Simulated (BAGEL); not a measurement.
# NH2 (SMILES [NH2]): FCI/STO-3G (density fitting with qzvpp-jkfit)

What is the vertical doublet–quartet gap of NH2 at FCI/STO-3G (density fitting with qzvpp-jkfit)? 

The calculation is run with BAGEL 1.2.2.

1 further run of the same task is left out (set aside as unsound or not needed).

**1. The molecule**

NH2: 3 atoms, total charge 0, spin state doublet. SMILES: `[NH2]`. The shape is that of a GFN2-xTB optimisation.

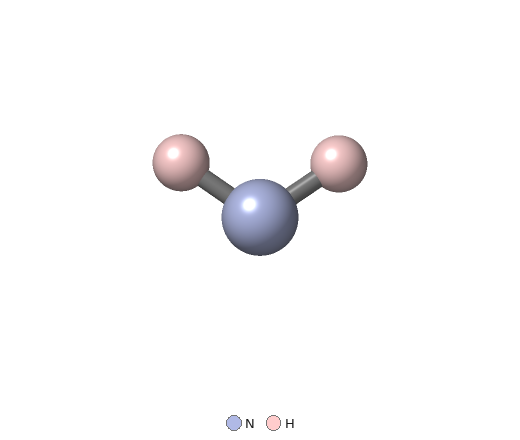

Viewed from a chosen angle; nitrogen light blue, hydrogen pink.

**2. The energy at FCI/STO-3G (density fitting with qzvpp-jkfit)**

Input file input.json:

```json
{ "bagel" : [

{
  "title" : "molecule",
  "basis" : "sto-3g",
  "df_basis" : "qzvpp-jkfit",
  "angstrom" : true,
  "geometry" : [
    { "atom" : "N", "xyz" : [    0.307180,   -0.182210,    0.151440 ] },
    { "atom" : "H", "xyz" : [    0.155580,    0.820260,    0.174790 ] },
    { "atom" : "H", "xyz" : [   -0.462760,   -0.638040,   -0.326220 ] }
  ]
},
{ "title" : "hf", "charge" : 1 },
{ "title" : "fci", "nstate" : 1, "ncore" : 1, "nspin" : 1 }

]}
```

The run is started by

```console
BAGEL_NUM_THREADS=1 BAGEL input.json > input.out
```

Log:

```text
* using 1 threads per process

  ===============================================================
  ===============================================================

  *** Geometry ***

  { "atom" : "N", "xyz" : [      0.580486,     -0.344327,      0.286180 ] },
  { "atom" : "H", "xyz" : [      0.294004,      1.550067,      0.330305 ] },
  { "atom" : "H", "xyz" : [     -0.874490,     -1.205721,     -0.616466 ] },

  Number of auxiliary basis functions:      113

  Since a DF basis is specified, we compute 2- and 3-index integrals:
    o Being stored without compression. Storage requirement is 0.000 GB

  Number of basis functions:        7
  Number of electrons      :        9

    * METHOD: MOLECULE                             0.01

  *** RHF ***

  === Nuclear Repulsion ===
     7.6232486403

      * DIIS with orbital gradients will be used.

  === RHF iteration (sto-3g) ===
      0        -54.41465290          0.04400513           0.00
      1        -54.44353895          0.00311192           0.00
      2        -54.44385311          0.00112748           0.00
      3        -54.44390509          0.00007624           0.00
      4        -54.44390534          0.00000573           0.00
      5        -54.44390534          0.00000003           0.00
      6        -54.44390534          0.00000000           0.00
    * SCF iteration converged.

    * Permanent dipole moment:
           (    0.701993,    -0.416424,     0.346074) a.u.

    * METHOD: HF                                   0.02

  ---------------------------
        FCI calculation
  ---------------------------

  Performs exactly the same way as Knowles & Handy 1984 CPL

  o alpha-beta strings
      length:            35
  o size of the space
      determinant space:  300
      spin-adapted space: 210

  o single displacement lists (alpha)
      length:           180
  o single displacement lists (beta)
      length:           240

     guess   0:   closed 111...               open ...1..

  === FCI iteration ===

      0  0       -54.77559810     2.19e-02      0.00
      1  0       -54.87055501     6.50e-03      0.00
      2  0       -54.87671886     9.92e-04      0.00
      3  0       -54.87686932     2.59e-04      0.00
      4  0       -54.87688016     4.54e-05      0.00
      5  0       -54.87688043     4.47e-06      0.00
      6  0       -54.87688044     6.92e-07      0.00
      7  0       -54.87688044     9.65e-08      0.00
      8  0       -54.87688044     1.58e-08      0.00
      9  0       -54.87688044     2.34e-09      0.00
     10  0       -54.87688044     3.92e-10      0.00
     11  0 *     -54.87688044     6.00e-11      0.00

     * ci vector, state   0, <S^2> = 0.7500
       222a..    -0.9604449483
       2a2a.b     0.1335208620
       2b2a.a    -0.0995110739
       a22ab.    -0.0969480141
       22baa.     0.0932771135
       22aab.    -0.0927121065
       2.2a.2    -0.0566046466
       a22ba.    -0.0500138264

    * METHOD: FCI                                  0.00

  ===============================================================
```

Wall time 0.18 s (1 thread of Arm Neoverse V2, shared host).

**3. The quartet, same level**

Input file job.json:

```json
{ "bagel": [

{
  "title": "molecule",
  "basis": "sto-3g",
  "df_basis": "qzvpp-jkfit",
  "angstrom": true,
  "geometry": [
    { "atom": "N", "xyz": [       0.307180,      -0.182210,       0.151440 ] },
    { "atom": "H", "xyz": [       0.155580,       0.820260,       0.174790 ] },
    { "atom": "H", "xyz": [      -0.462760,      -0.638040,      -0.326220 ] }
  ]
},

{ "title": "hf", "charge": 1 },

{ "title": "fci", "nstate": 1, "ncore": 1, "nspin": 3 }

]}
```

The run is started by

```console
BAGEL_NUM_THREADS=1 BAGEL job.json > job.out
```

Log:

```text
* using 1 threads per process

  ===============================================================
  ===============================================================

  *** Geometry ***

  { "atom" : "N", "xyz" : [      0.580486,     -0.344327,      0.286180 ] },
  { "atom" : "H", "xyz" : [      0.294004,      1.550067,      0.330305 ] },
  { "atom" : "H", "xyz" : [     -0.874490,     -1.205721,     -0.616466 ] },

  Number of auxiliary basis functions:      113

  Since a DF basis is specified, we compute 2- and 3-index integrals:
    o Being stored without compression. Storage requirement is 0.000 GB

  Number of basis functions:        7
  Number of electrons      :        9

    * METHOD: MOLECULE                             0.01

  *** RHF ***

  === Nuclear Repulsion ===
     7.6232486403

      * DIIS with orbital gradients will be used.

  === RHF iteration (sto-3g) ===
      0        -54.41465290          0.04400513           0.00
      1        -54.44353895          0.00311192           0.00
      2        -54.44385311          0.00112748           0.00
      3        -54.44390509          0.00007624           0.00
      4        -54.44390534          0.00000573           0.00
      5        -54.44390534          0.00000003           0.00
      6        -54.44390534          0.00000000           0.00
    * SCF iteration converged.

    * Permanent dipole moment:
           (    0.701993,    -0.416424,     0.346074) a.u.

    * METHOD: HF                                   0.02

  ---------------------------
        FCI calculation
  ---------------------------

  Performs exactly the same way as Knowles & Handy 1984 CPL

  o alpha-beta strings
      length:            21
  o size of the space
      determinant space:  90
      spin-adapted space: 84

  o single displacement lists (alpha)
      length:            60
  o single displacement lists (beta)
      length:           150

     guess   0:   closed 11....               open ..111.

  === FCI iteration ===

      0  0       -54.36229207     2.52e-02      0.00
      1  0       -54.40799868     4.90e-03      0.00
      2  0       -54.41019028     1.74e-03      0.00
      3  0       -54.41045084     4.02e-04      0.00
      4  0       -54.41046401     9.17e-05      0.00
      5  0       -54.41046456     1.50e-05      0.00
      6  0       -54.41046458     3.87e-06      0.00
      7  0       -54.41046458     5.31e-07      0.00
      8  0       -54.41046458     2.76e-07      0.00
      9  0       -54.41046458     1.66e-07      0.00
     10  0       -54.41046458     4.72e-08      0.00
     11  0       -54.41046458     6.77e-09      0.00
     12  0       -54.41046458     9.46e-10      0.00
     13  0       -54.41046458     2.77e-10      0.00
     14  0 *     -54.41046458     5.93e-11      0.00

     * ci vector, state   0, <S^2> = 3.7500
       22aaa.     0.9678756844
       2a2a.a    -0.1565705195
       2aaaba    -0.0924298297
       a22aa.     0.0817675072
       2.aaa2     0.0787876162
       a2aa2.    -0.0684554907
       2baaaa    -0.0537973584

    * METHOD: FCI                                  0.00

  ===============================================================
```

Run time: 0.18 s. Hardware: 1 thread of Arm Neoverse V2, shared host.

**4. Outcome**

At FCI/STO-3G (density fitting with qzvpp-jkfit), 1 core orbital frozen:

| quantity | value |
| --- | --- |
| doublet: total energy | -54.87688 Eh |
| quartet: total energy | -54.41046 Eh |
| vertical energy of the quartet above the doublet | 12.692 eV |

What this shows: At this shape the quartet lies 12.69 eV (1225 kJ/mol) above the doublet. In a minimal basis such a difference can be off by several eV, whatever the method.
